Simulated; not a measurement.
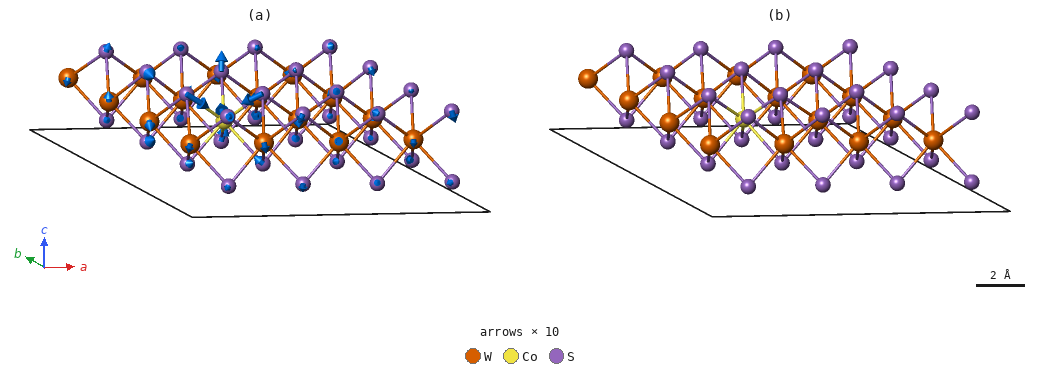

The structure of a slab of composition W15CoS32 before (left) and after (right) a relaxation, at one scale. The blue arrows give the displacements, 10 times their true length.

The picture is a ball-and-stick view of the cell of the calculation, outlined in the plane, without the vacuum, seen from a free direction.

Computed with DFT, PBEsol, PAW, plane waves.

The input:
```yaml
crystal:
  lattice:
    - [12.581346, 0.000000, 0.000000]
    - [-6.290673, 10.895765, 0.000000]
    - [0.000000, 0.000000, 18.000000]
  atoms:
    - { symbol: W, position: [0.083377, 0.164270, 0.500780] }
    - { symbol: W, position: [0.084333, 0.417945, 0.501609] }
    - { symbol: W, position: [0.083512, 0.664953, 0.497589] }
    - { symbol: W, position: [0.084255, 0.916764, 0.501453] }
    - { symbol: W, position: [0.331016, 0.165271, 0.500666] }
    - { symbol: W, position: [0.332117, 0.667281, 0.498252] }
    - { symbol: W, position: [0.332938, 0.915622, 0.498906] }
    - { symbol: W, position: [0.581500, 0.163089, 0.499916] }
    - { symbol: W, position: [0.582493, 0.416895, 0.501082] }
    - { symbol: W, position: [0.582101, 0.664844, 0.500266] }
    - { symbol: W, position: [0.584118, 0.919452, 0.501897] }
    - { symbol: W, position: [0.833165, 0.166771, 0.501686] }
    - { symbol: W, position: [0.831540, 0.414799, 0.500254] }
    - { symbol: W, position: [0.832273, 0.663529, 0.498469] }
    - { symbol: W, position: [0.835583, 0.915203, 0.499642] }
    - { symbol: Co, position: [0.333977, 0.415849, 0.500262], spin: 3 }
    - { symbol: S, position: [0.162785, 0.080105, 0.586682] }
    - { symbol: S, position: [0.162359, 0.332395, 0.587657] }
    - { symbol: S, position: [0.168368, 0.587982, 0.587074] }
    - { symbol: S, position: [0.164718, 0.831957, 0.584532] }
    - { symbol: S, position: [0.417665, 0.084659, 0.588513] }
    - { symbol: S, position: [0.418503, 0.334383, 0.584860] }
    - { symbol: S, position: [0.417840, 0.586732, 0.585203] }
    - { symbol: S, position: [0.416192, 0.833381, 0.587035] }
    - { symbol: S, position: [0.669291, 0.085163, 0.585926] }
    - { symbol: S, position: [0.666704, 0.334131, 0.585781] }
    - { symbol: S, position: [0.665154, 0.581030, 0.586863] }
    - { symbol: S, position: [0.665876, 0.835182, 0.587600] }
    - { symbol: S, position: [0.916447, 0.084088, 0.589379] }
    - { symbol: S, position: [0.915974, 0.332981, 0.587580] }
    - { symbol: S, position: [0.915767, 0.584229, 0.588493] }
    - { symbol: S, position: [0.915743, 0.833977, 0.585767] }
    - { symbol: S, position: [0.166910, 0.082325, 0.412488] }
    - { symbol: S, position: [0.166648, 0.335006, 0.412694] }
    - { symbol: S, position: [0.168473, 0.586407, 0.412627] }
    - { symbol: S, position: [0.167017, 0.833231, 0.412631] }
    - { symbol: S, position: [0.416589, 0.081996, 0.414420] }
    - { symbol: S, position: [0.418123, 0.331437, 0.410382] }
    - { symbol: S, position: [0.415355, 0.583902, 0.411643] }
    - { symbol: S, position: [0.416446, 0.831092, 0.413822] }
    - { symbol: S, position: [0.667139, 0.084291, 0.412053] }
    - { symbol: S, position: [0.668308, 0.334156, 0.412165] }
    - { symbol: S, position: [0.664782, 0.584129, 0.412382] }
    - { symbol: S, position: [0.663492, 0.829743, 0.412757] }
    - { symbol: S, position: [0.918094, 0.083199, 0.412899] }
    - { symbol: S, position: [0.917005, 0.329957, 0.413153] }
    - { symbol: S, position: [0.916269, 0.581392, 0.413880] }
    - { symbol: S, position: [0.915776, 0.833008, 0.412699] }
kpoints:
  mp_grid: { grid: [1, 1, 1] }
hamiltonian:
  xc: pbesol
magnetization:
  spin_polarized: true
scf:
  occupations: { method: fermi_dirac, width: 0.01 }
relax:
  f_tol: 0.03
  max_steps: 80
  escape_saddle: false
  adjacent_minimum: "off"
output:
  forces: true
  eigenvalues: true
  populations: true
```

Run as
```bash
dft run in.yaml --threads 8 --pin off --max-ram 118750MiB --runs-dir r --events-out ev --progress --plain --backend cuda --devices 0, --max-vram 170GiB
```

Question: What changed between the two?

Answer: The energy falls by 0.642 eV per cell of the calculation in 9 geometry steps. The largest force component goes from 1.5 to 0.021 eV/Å. The atom that moves furthest relative to the layer's centre is S18 (0.13 Å at 53° to the normal (−c side)). By element the largest moves are S 0.13 Å, Co 0.12 Å, W 0.07 Å. The cell stays as it was. Some distances before and after: Co16–S18 2.444 → 2.328 Å, Co16–S39 2.429 → 2.334 Å, Co16–S22 2.364 → 2.285 Å, W2–W6 3.128 → 3.198 Å. Among the angles between lasting bonds that change: S22–Co16–S34 136.5° → 130.3°, S18–Co16–S38 136.1° → 130.4°, W1–S18–Co16 81.2° → 86.8°. The run took 12 s on 1 × NVIDIA GB200 with 8 threads of Arm Neoverse-V2, peak memory 2.2 GiB.
